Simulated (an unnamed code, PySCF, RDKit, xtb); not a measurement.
# Which structure has the formula C2H6FGe+?, part 2 of 2

Task: start from the formula C2H6FGe+ (charge +1), draw up candidate structures, narrow them down in stages, and characterise the one that lies lowest at 298.15 K.

xtb, the unnamed code and PySCF; isolated molecules.

### Step 11. c545a at CCSD(T)/def2-SVP

The input, input.yaml:

```yaml
crystal:
  periodic: [false, false, false]
  atoms:
    - {symbol: C, position_ang: [2.450232, 0.285709, 1.394776]}
    - {symbol: C, position_ang: [-0.580546, -0.855548, 0.454095]}
    - {symbol: F, position_ang: [-0.601954, 0.378979, -0.110698]}
    - {symbol: Ge, position_ang: [1.130468, -1.102450, 1.386628]}
    - {symbol: H, position_ang: [2.092444, 1.154339, 0.825616]}
    - {symbol: H, position_ang: [3.385024, -0.113264, 0.961820]}
    - {symbol: H, position_ang: [2.664108, 0.561714, 2.443029]}
    - {symbol: H, position_ang: [1.385810, -2.435845, 2.110108]}
    - {symbol: H, position_ang: [-0.684043, -1.654080, -0.307434]}
    - {symbol: H, position_ang: [-1.402027, -0.982886, 1.187007]}
basis:
  gaussian: {orbitals: def2-SVP}
total_charge: 1
correlation: {method: ccsd_t, frozen_orbitals: {H: 0, C: 1, F: 1, Ge: 9}}
```

Started as:

```bash
$ dft run input.yaml --threads 2 --pin off --max-ram 4350MiB --events-out events.jsonl --progress --plain --runs-dir runs
```

The program printed (excerpt; [...] marks lines left out):

```text
Warning: RAYON_NUM_THREADS=2 ignored (pool sized by the plan → 2); use --threads N
Functional definition: HF
  name "HF"
[...]
1050 factors; integrals over basis functions are off by at most 1.2e-3 eV
[...]
mean field -61316.49810037 eV, -2253.3397433735 hartree, gradient 1.5e-6 eV, S^2 0.000000; 0 other end points of the search recorded, 0 dependent functions left out
12 core orbitals not correlated: weight in the atoms' cores, before any rotation towards them, 1.000 or more for the frozen orbitals, at most 0.000 for the correlated occupied ones
reference -61316.49810037 eV, -2253.3397433735 hartree; 17, 17 occupied and 75, 75 virtual orbitals, 1050 factors
second order -18.38692201 eV of doubles, -0.00000000 eV of singles
cycle   1  -18.70302310 eV  change   -3.2e-1 eV  update   9.6e-2
[...]
cycle   9  -19.30533069 eV  change   -1.8e-5 eV  update   3.9e-5
perturbative correction -0.50054724 eV, -0.0183947718 hartree
Total energy: -61336.30397830 eV, -2254.0675959625 hartree
```

Run time: 18 s. Hardware: 2 threads of Intel Xeon at 2.50GHz (Skylake/Cascade Lake), shared host; peak memory 0.48 GiB.

### Step 12. Putting it together

Energies in kcal/mol from c880a; G adds the thermal terms to the CCSD(T)/def2-SVP + MP2/def2-TZVPP - MP2/def2-SVP energy. The columns left of the relaxed level are at the tight-binding geometries.

```
label                SMILES     spin  GFN2-xTB  HF/STO-3G  r2SCAN-D4/def2-SVP  B3LYP-D3(BJ)/def2-SVP  HF/def2-SVP  MP2/def2-SVP  CCSD(T)/def2-SVP + MP2/def2-TZVPP - MP2/def2-SVP     G  share at equilibrium     T1
c880a  [CH3][Ge+]([CH3])[F]  singlet       0.0        0.0                 0.0                    0.0          0.0           0.0                                               0.0   0.0               100.0 %  0.013
c545a     [CH3][GeH+][CH2]F  singlet      43.4       24.5                42.4                   43.0         42.0          48.3                                              46.9  47.8               < 0.1 %  0.010
```

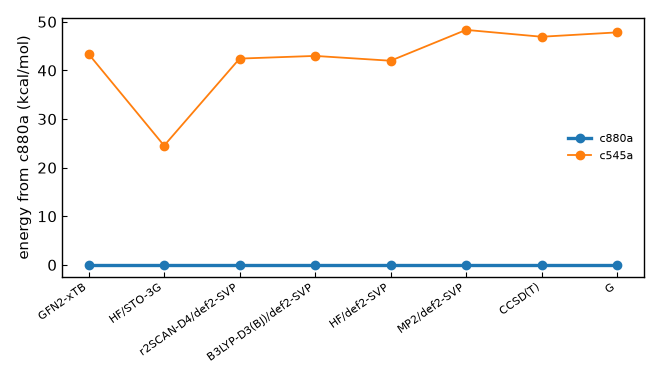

The finalists at each level, measured from c880a.

Lowest found: c880a, `[CH3][Ge+]([CH3])[F]`, a singlet of point group C1. Bond lengths: C1–Ge4 1.916 Å, C2–Ge4 1.916 Å, F3–Ge4 1.710 Å, C1–H5 1.099 Å, C1–H6 1.103 Å, C1–H7 1.104 Å, C2–H8 1.104 Å, C2–H9 1.102 Å, C2–H10 1.099 Å. Some angles: C1–Ge4–C2 137.3°, C1–Ge4–F3 111.3°, C2–Ge4–F3 111.4°, Ge4–C1–H5 110.7°, Ge4–C1–H6 107.9°, Ge4–C1–H7 107.4°, Ge4–C2–H8 107.3°, Ge4–C2–H9 108.0°, Ge4–C2–H10 110.7°, H5–C1–H6 111.4°.

```xyz
10

C    -1.0423   -0.2384   -0.7029
C     0.3631   -3.3512    0.3335
F    -1.8996   -2.9674   -1.5936
Ge   -0.7922   -2.1346   -0.5917
H    -0.2591    0.2905   -0.1423
H    -1.0343    0.0424   -1.7693
H    -2.0404   -0.0123   -0.2888
H     1.0357   -3.8011   -0.4182
H    -0.2601   -4.1492    0.7692
H     0.9437   -2.8248    1.1038
```

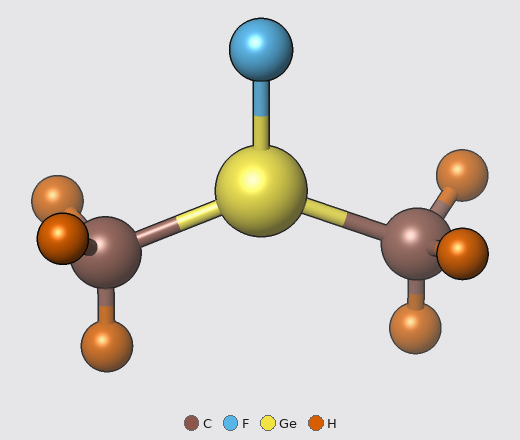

The lowest structure found, seen from a chosen angle (carbon brown, fluorine blue, germanium yellow, hydrogen orange).

### Step 13. Density, orbitals and dipole (PBE0/def2-TZVPD)

The input, input.yaml:

```yaml
crystal:
  periodic: [false, false, false]
  atoms:
    - {symbol: C, position_ang: [-1.042262, -0.238361, -0.702922]}
    - {symbol: C, position_ang: [0.363114, -3.351205, 0.333493]}
    - {symbol: F, position_ang: [-1.899569, -2.967423, -1.593572]}
    - {symbol: Ge, position_ang: [-0.792229, -2.134635, -0.591678]}
    - {symbol: H, position_ang: [-0.259083, 0.290522, -0.142305]}
    - {symbol: H, position_ang: [-1.034273, 0.042394, -1.769311]}
    - {symbol: H, position_ang: [-2.040431, -0.012266, -0.288791]}
    - {symbol: H, position_ang: [1.035692, -3.801122, -0.418157]}
    - {symbol: H, position_ang: [-0.260125, -4.149218, 0.769184]}
    - {symbol: H, position_ang: [0.943704, -2.824783, 1.103847]}
basis:
  gaussian:
    orbitals: def2-TZVPD
magnetization:
  spin_polarized: false
total_charge: 1
hamiltonian:
  xc: {name: PBE0}
output: {forces: true, orbitals: {seedname: orbitals}}
```

Started as:

```bash
$ dft run input.yaml --threads 2 --pin off --max-ram 4350MiB --events-out events.jsonl --progress --plain --runs-dir runs
```

The program printed (excerpt; [...] marks lines left out):

```text
Warning: RAYON_NUM_THREADS=2 ignored (pool sized by the plan → 2); use --threads N
Functional definition: PBE0
  name "PBE0"
[...]
1277 factors; their error is unknown
[...]
mean field -61390.15366918 eV, -2256.0465356015 hartree, gradient 3.1e-5 eV, S^2 0.000000; 0 other end points of the search recorded, 0 dependent functions left out
[...]
reference -61390.15370489 eV, -2256.0465369140 hartree; 29, 29 occupied and 193, 193 virtual orbitals, 1277 factors
Total energy: -61390.15370489 eV, -2256.0465369140 hartree
Atom 0 at    -1.042262    -0.238361    -0.702922 Å, force    -0.024113     0.041998    -0.013039 eV/Å
Atom 1 at     0.363114    -3.351205     0.333493 Å, force     0.022354    -0.044528     0.008404 eV/Å
Atom 2 at    -1.899569    -2.967423    -1.593572 Å, force     0.344172     0.258754     0.309976 eV/Å
Atom 3 at    -0.792229    -2.134635    -0.591678 Å, force    -0.204467    -0.153121    -0.182295 eV/Å
Atom 4 at    -0.259083     0.290522    -0.142305 Å, force    -0.222219    -0.159339    -0.158753 eV/Å
Atom 5 at    -1.034273     0.042394    -1.769311 Å, force     0.000815    -0.086399     0.293013 eV/Å
Atom 6 at    -2.040431    -0.012266    -0.288791 Å, force     0.270179    -0.064683    -0.110748 eV/Å
Atom 7 at     1.035692    -3.801122    -0.418157 Å, force    -0.182111     0.123483     0.201283 eV/Å
Atom 8 at    -0.260125    -4.149218     0.769184 Å, force     0.164820     0.227910    -0.123343 eV/Å
Atom 9 at     0.943704    -2.824783     1.103847 Å, force    -0.169429    -0.144074    -0.224497 eV/Å
Dipole moment:     0.480897     0.361091     0.432331 e Å
```

It took 14 s on 2 threads of Intel Xeon at 2.50GHz (Skylake/Cascade Lake), shared host; peak memory 0.6 GiB.

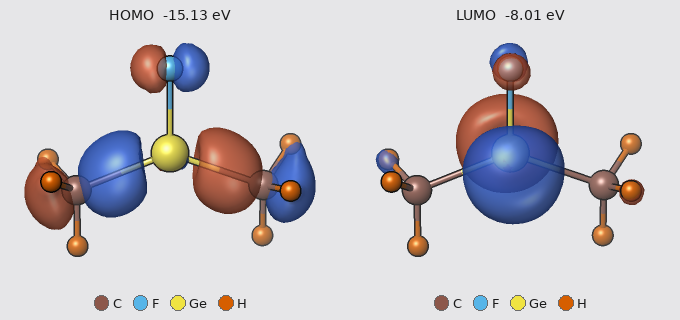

Frontier orbitals of this run, surfaces at ±0.2 Å^-3/2.

### Step 14. Frequencies after a tight-binding relaxation (GFN2-xTB)

The input, start.xyz:

```xyz
10
c880a
C     -1.042262    -0.238361    -0.702922
C      0.363114    -3.351205     0.333493
F     -1.899569    -2.967423    -1.593572
Ge    -0.792229    -2.134635    -0.591678
H     -0.259083     0.290522    -0.142305
H     -1.034273     0.042394    -1.769311
H     -2.040431    -0.012266    -0.288791
H      1.035692    -3.801122    -0.418157
H     -0.260125    -4.149218     0.769184
H      0.943704    -2.824783     1.103847
```

Started as:

```bash
$ xtb start.xyz --gfn 2 --ohess tight --chrg 1
```

The program printed (excerpt; [...] marks lines left out):

```text
* xtb version 6.7.1
[...]
          :  # basis functions                  28          :
[...]
          :  # electrons                        24          :
[...]
          :  Hamiltonian                  GFN2-xTB          :
[...]
          :  net charge                          1          :
          :  unpaired electrons                  0          :
[...]
   *** convergence criteria satisfied after 11 iterations ***
[...]
   *** GEOMETRY OPTIMIZATION CONVERGED AFTER 9 ITERATIONS ***
[...]
   *** convergence criteria satisfied after 3 iterations ***
[...]
         ::                     SUMMARY                     ::
         :::::::::::::::::::::::::::::::::::::::::::::::::::::
         :: total energy             -13.583242350467 Eh    ::
         :: gradient norm              0.000254272958 Eh/a0 ::
         :: HOMO-LUMO gap              4.602541394809 eV    ::
         ::.................................................::
         :: SCC energy               -13.696033689230 Eh    ::
         :: -> isotropic ES            0.086169970082 Eh    ::
         :: -> anisotropic ES         -0.017660492646 Eh    ::
         :: -> anisotropic XC          0.005516297581 Eh    ::
         :: -> dispersion             -0.003490302502 Eh    ::
         :: repulsion energy           0.112791338763 Eh    ::
         :: add. restraining           0.000000000000 Eh    ::
         :: total charge               1.000000000000 e     ::
         :::::::::::::::::::::::::::::::::::::::::::::::::::::
[...]
        12        2.0000           -0.6442832             -17.5318 (HOMO)
        13                         -0.4751429             -12.9293 (LUMO)
[...]
molecular dipole:
                 x           y           z       tot (Debye)
 q only:       -0.363      -3.182      -0.099
   full:       -0.260      -3.105      -0.008       7.920
molecular quadrupole (traceless):
[...]
          | TOTAL ENERGY              -13.583242350467 Eh   |
          | TOTAL ENTHALPY            -13.505265888833 Eh   |
          | TOTAL FREE ENERGY         -13.545959418521 Eh   |
          | GRADIENT NORM               0.000254295646 Eh/α |
[...]
```

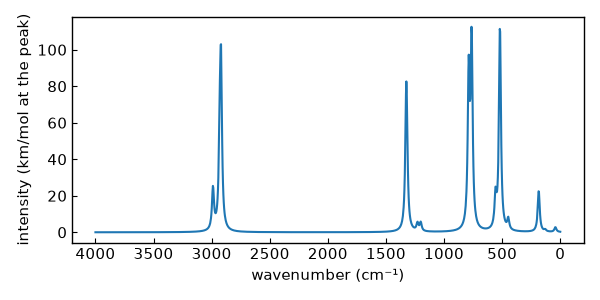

Harmonic infrared spectrum, unscaled, lines broadened by 10 cm⁻¹.

### Step 15. Electronic excitations (TD-PBE0/def2-SVPD)

An in-house driver calls PySCF's response routines at TD-PBE0/def2-SVPD; it has no typed input.

The program printed:

```text
coarse grid: 37912 points
cycle   1  E = -2255.4743945578  dE = -2.184e-01  |g| = 7.489e-01  |ddm| = 3.613e+00
cycle   2  E = -2255.2751777606  dE =  1.992e-01  |g| = 1.353e+00  |ddm| = 2.096e+00
cycle   3  E = -2255.5732331654  dE = -2.981e-01  |g| = 2.042e-01  |ddm| = 1.203e+00
cycle   4  E = -2255.5809210647  dE = -7.688e-03  |g| = 3.579e-02  |ddm| = 2.409e-01
cycle   5  E = -2255.5811210895  dE = -2.000e-04  |g| = 5.624e-03  |ddm| = 2.780e-02
cycle   6  E = -2255.5811294266  dE = -8.337e-06  |g| = 1.058e-03  |ddm| = 8.969e-03
final grid: 79296 points
cycle   7  E = -2255.5810633337  dE =  1.041e-07  |g| = 1.426e-03  |ddm| = 3.082e-03
cycle   8  E = -2255.5810627736  dE =  5.601e-07  |g| = 2.251e-03  |ddm| = 3.126e-03
cycle   9  E = -2255.5810637725  dE = -9.989e-07  |g| = 2.698e-04  |ddm| = 1.844e-03
cycle  10  E = -2255.5810637867  dE = -1.413e-08  |g| = 2.279e-05  |ddm| = 2.291e-04
cycle  11  E = -2255.5810637868  dE = -1.337e-10  |g| = 6.076e-06  |ddm| = 3.764e-05
converged SCF energy = -2255.5810637868

Static polarisability (au): isotropic 47.178, principal 36.321 43.955 61.257

Singlet excitations
state   eV       nm        f      main configurations
  1   5.4653    226.9   0.00000   H->L 0.99
  2   7.3944    167.7   0.00588   H-1->L 0.99
  3   7.4409    166.6   0.00006   H-2->L 0.94
  4   7.7677    159.6   0.00330   H-4->L 0.67, H->L+1 0.32
  5   7.8421    158.1   0.01421   H-3->L 0.92
  6   8.1303    152.5   0.00007   H-5->L 0.55, H-6->L 0.41
  7   8.3342    148.8   0.33366   H->L+1 0.50, H-4->L 0.25, H->L+2 0.15
  8   8.4505    146.7   0.02880   H-7->L 0.95

Triplet excitations (Tamm-Dancoff, eV): 5.0410 6.6840 6.9091
```

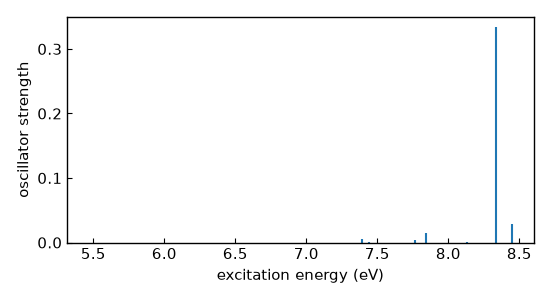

Vertical excitations as sticks.

The roots found:

```
excited state  energy (eV)  strength
            1        5.465    0.0000
            2        7.394    0.0059
            3        7.441    0.0001
            4        7.768    0.0033
            5        7.842    0.0142
            6        8.130    0.0001
            7        8.334    0.3337
            8        8.450    0.0288
```

### Step 16. NMR shieldings (GIAO PBE0/pcSseg-1)

An in-house driver calls PySCF's response routines at GIAO PBE0/pcSseg-1; it has no typed input.

The program printed:

```text
coarse grid: 37912 points
cycle   1  E = -2255.5823058182  dE = -2.487e-01  |g| = 1.123e+00  |ddm| = 2.825e+00
cycle   2  E = -2255.3018887345  dE =  2.804e-01  |g| = 1.748e+00  |ddm| = 1.730e+00
cycle   3  E = -2255.7086445493  dE = -4.068e-01  |g| = 3.467e-01  |ddm| = 1.111e+00
cycle   4  E = -2255.7267451152  dE = -1.810e-02  |g| = 7.151e-02  |ddm| = 2.270e-01
cycle   5  E = -2255.7273964042  dE = -6.513e-04  |g| = 7.049e-03  |ddm| = 4.299e-02
cycle   6  E = -2255.7274047023  dE = -8.298e-06  |g| = 3.313e-03  |ddm| = 6.328e-03
cycle   7  E = -2255.7274072505  dE = -2.548e-06  |g| = 4.311e-04  |ddm| = 2.295e-03
final grid: 79296 points
cycle   8  E = -2255.7273332939  dE = -2.360e-08  |g| = 4.447e-04  |ddm| = 8.099e-04
cycle   9  E = -2255.7273332685  dE =  2.544e-08  |g| = 6.051e-04  |ddm| = 7.150e-04
cycle  10  E = -2255.7273333327  dE = -6.423e-08  |g| = 1.019e-04  |ddm| = 3.885e-04
cycle  11  E = -2255.7273333342  dE = -1.453e-09  |g| = 1.821e-05  |ddm| = 6.668e-05
cycle  12  E = -2255.7273333342  dE = -6.548e-11  |g| = 3.266e-06  |ddm| = 1.195e-05
converged SCF energy = -2255.7273333342

GIAO shielding tensors (ppm)
atom      isotropic    diamagn.    paramagn.     s11        s22        s33       span
  0 C      162.929     257.846     -94.916    132.844    158.565    197.380     64.537
  1 C      162.861     257.206     -94.345    132.695    158.379    197.509     64.813
  2 F      144.434     472.215    -327.781   -106.305    169.216    370.390    476.694
  3 Ge     715.806    2757.396   -2041.590    -58.316    852.119   1353.615   1411.931
  4 H       28.448      32.700      -4.252     23.883     26.149     35.311     11.429
  5 H       28.505      28.170       0.335     23.796     25.468     36.250     12.454
  6 H       28.609      27.966       0.643     24.090     25.417     36.321     12.230
  7 H       28.639      25.294       3.345     24.175     25.402     36.341     12.166
  8 H       28.466      23.301       5.165     23.708     25.484     36.206     12.498
  9 H       28.446      31.555      -3.109     23.893     26.131     35.315     11.422
```

Isotropic shieldings, averaged over atoms that the bond graph makes equivalent (absolute, not shifts):

```
                  atoms  shielding (ppm)
                 C1, C2            162.9
                     F3            144.4
                    Ge4            715.8
H5, H6, H7, H8, H9, H10            28.52
```

### Step 17. One electron fewer at the same geometry (PBE0/def2-TZVPD)

Edit input.yaml of step 13 so:

```diff
@@ -16,7 +16,7 @@
     orbitals: def2-TZVPD
+total_charge: 2
 magnetization:
-  spin_polarized: false
-total_charge: 1
+  spin_polarized: true
+  initial_magnetization: 1
 hamiltonian:
-  xc: {name: PBE0}
-output: {forces: true, orbitals: {seedname: orbitals}}
+  xc: pbe0
```

Started as:

```bash
$ dft run input.yaml --threads 2 --pin off --max-ram 4350MiB --events-out events.jsonl --progress --plain --runs-dir runs
```

The program printed:

```text
Warning: RAYON_NUM_THREADS=2 ignored (pool sized by the plan → 2); use --threads N
[... 2 set-up lines as earlier in the session ...]
  parameter a = 0.25
  parameter kappa = 0.804
  parameter beta = 0.06672455060314922
  exchange = (1 - a)*pbe_x(kappa = kappa, mu = beta*pi^2/3) + a*exact_x
  correlation = pbe_c(beta = beta)
1277 factors; their error is unknown
mean field evaluation 1: about -61351.0976 eV, gradient 8.0e1 eV
mean field evaluation 2: about -61234.7139 eV, gradient 1.7e2 eV
mean field evaluation 4: about -61372.2101 eV, gradient 9.9e0 eV
mean field evaluation 8: about -61372.6194 eV, gradient 1.8e-1 eV
mean field evaluation 16: about -61372.8367 eV, gradient 3.3e-3 eV
mean field -61372.83666434 eV, -2255.4101474115 hartree, gradient 3.4e-5 eV, S^2 0.761020; 0 other end points of the search recorded, 0 dependent functions left out
reference -61372.83669857 eV, -2255.4101486695 hartree; 29, 28 occupied and 193, 194 virtual orbitals, 1277 factors
Total energy: -61372.83669857 eV, -2255.4101486695 hartree
```

Wall time 21 s (2 threads of Intel Xeon at 2.50GHz (Skylake/Cascade Lake), shared host); peak memory 0.74 GiB.

Difference from the parent: 17.32 eV.

### Step 18. One electron more at the same geometry (PBE0/def2-TZVPD)

Edit input.yaml of step 17 so:

```diff
@@ -14,9 +14,5 @@
 basis:
-  gaussian:
-    orbitals: def2-TZVPD
-total_charge: 2
-magnetization:
-  spin_polarized: true
-  initial_magnetization: 1
-hamiltonian:
-  xc: pbe0
+  gaussian: {orbitals: def2-TZVPD}
+hamiltonian: {xc: {name: PBE0}}
+magnetization: {spin_polarized: true, initial_magnetization: 1}
+scf: {lower_state_search: off}
```

Started as:

```bash
$ dft run input.yaml --threads 2 --pin off --max-ram 4350MiB --events-out events.jsonl --progress --plain --runs-dir runs
```

The program printed (excerpt; [...] marks lines left out):

```text
Warning: RAYON_NUM_THREADS=2 ignored (pool sized by the plan → 2); use --threads N
[... 2 set-up lines as earlier in the session ...]
[...]
1277 factors; their error is unknown
[...]
mean field -61396.20183304 eV, -2256.2688015240 hartree, gradient 6.5e-6 eV, S^2 0.756320; 0 other end points of the search recorded, 0 dependent functions left out
reference -61396.20187500 eV, -2256.2688030659 hartree; 30, 29 occupied and 192, 193 virtual orbitals, 1277 factors
Total energy: -61396.20187500 eV, -2256.2688030659 hartree
Checks for a lower state left out: stability, starts, cluster_reference, orbital_swaps, neighbouring_geometries, increment
```

Wall time 14 s (2 threads of Intel Xeon at 2.50GHz (Skylake/Cascade Lake), shared host); peak memory 0.68 GiB.

Parent less the species with the added electron: 6.05 eV.

### Step 19. The triplet at the same geometry (PBE0/def2-TZVPD)

The input, input.yaml:

```yaml
crystal:
  periodic: [false, false, false]
  atoms:
    - symbol: C
      position_ang: [-1.042262, -0.238361, -0.702922]
    - symbol: C
      position_ang: [0.363114, -3.351205, 0.333493]
    - symbol: F
      position_ang: [-1.899569, -2.967423, -1.593572]
    - symbol: Ge
      position_ang: [-0.792229, -2.134635, -0.591678]
    - symbol: H
      position_ang: [-0.259083, 0.290522, -0.142305]
    - symbol: H
      position_ang: [-1.034273, 0.042394, -1.769311]
    - symbol: H
      position_ang: [-2.040431, -0.012266, -0.288791]
    - symbol: H
      position_ang: [1.035692, -3.801122, -0.418157]
    - symbol: H
      position_ang: [-0.260125, -4.149218, 0.769184]
    - symbol: H
      position_ang: [0.943704, -2.824783, 1.103847]
basis:
  gaussian: {orbitals: def2-TZVPD}
total_charge: 1
magnetization: {spin_polarized: true, initial_magnetization: 2}
hamiltonian: {xc: {name: PBE0}}
```

Started as:

```bash
$ dft run input.yaml --threads 2 --pin off --max-ram 4350MiB --events-out events.jsonl --progress --plain --runs-dir runs
```

The program printed (excerpt; [...] marks lines left out):

```text
Warning: RAYON_NUM_THREADS=2 ignored (pool sized by the plan → 2); use --threads N
[... 7 set-up lines as earlier in the session ...]
1277 factors; their error is unknown
mean field evaluation 1: about -61368.1900 eV, gradient 6.5e1 eV
mean field evaluation 2: about -61328.1099 eV, gradient 1.2e2 eV
mean field evaluation 4: about -61384.7853 eV, gradient 5.9e0 eV
mean field evaluation 8: about -61384.8885 eV, gradient 1.6e-1 eV
mean field evaluation 16: about -61385.1076 eV, gradient 2.7e-3 eV
mean field -61385.10760599 eV, -2255.8610962000 hartree, gradient 9.0e-5 eV, S^2 2.005516; 0 other end points of the search recorded, 0 dependent functions left out
reference -61385.10764392 eV, -2255.8610975938 hartree; 30, 28 occupied and 192, 194 virtual orbitals, 1277 factors
Total energy: -61385.10764392 eV, -2255.8610975938 hartree
```

It took 18 s on 2 threads of Intel Xeon at 2.50GHz (Skylake/Cascade Lake), shared host; peak memory 0.75 GiB.

It lies 5.05 eV above the singlet.

### Step 20. Summary of results

The summary covers parts 1 to 2.

| quantity | value |
| --- | --- |
| lowest structure found | [CH3][Ge+]([CH3])[F], singlet, C1 |
| next finalist | [CH3][GeH+][CH2]F, singlet, 47.8 kcal/mol higher in G |
| share at equilibrium, among the finalists | 100.0 % |
| funnel | 20 starts, 12 minima at GFN2-xTB, 7 screening runs, 3 relaxed, 2 ranked |
| harmonic wavenumbers, lowest and highest (B3LYP-D3(BJ)/def2-SVP) | 11 and 3176 cm⁻¹ |
| rotational constants, same geometry | 0.2207, 0.1571, 0.09512 cm⁻¹ |
| HOMO energy (PBE0/def2-TZVPD) | -15.13 eV |
| LUMO energy (PBE0/def2-TZVPD) | -8.01 eV |
| HOMO–LUMO gap (PBE0/def2-TZVPD) | 7.12 eV |
| lowest excitation (TD-PBE0/def2-SVPD) | 5.47 eV (f = 0.000) |
| strongest of the states computed, same level | 8.33 eV (f = 0.334) |
| lowest triplet excitation, same level, Tamm-Dancoff | 5.04 eV |
| vertical ionisation energy | 17.32 eV |
| vertical recombination energy (electron added) | 6.05 eV |
| vertical triplet less singlet | +5.05 eV |

**Reading.** `[CH3][Ge+]([CH3])[F]` comes out lowest. The margin of 47.8 kcal/mol over the next finalist is beyond the usual error of the last level; it says nothing of structures that weren't ranked. GFN2-xTB, HF/STO-3G, r2SCAN-D4/def2-SVP, B3LYP-D3(BJ)/def2-SVP, HF/def2-SVP and MP2/def2-SVP already put its bonding pattern lowest among the structures in one piece. Lowest found is not proven lowest: the search is finite, and each finalist counts with one conformer. Patterns outside the rules of the enumeration were met only by chance.
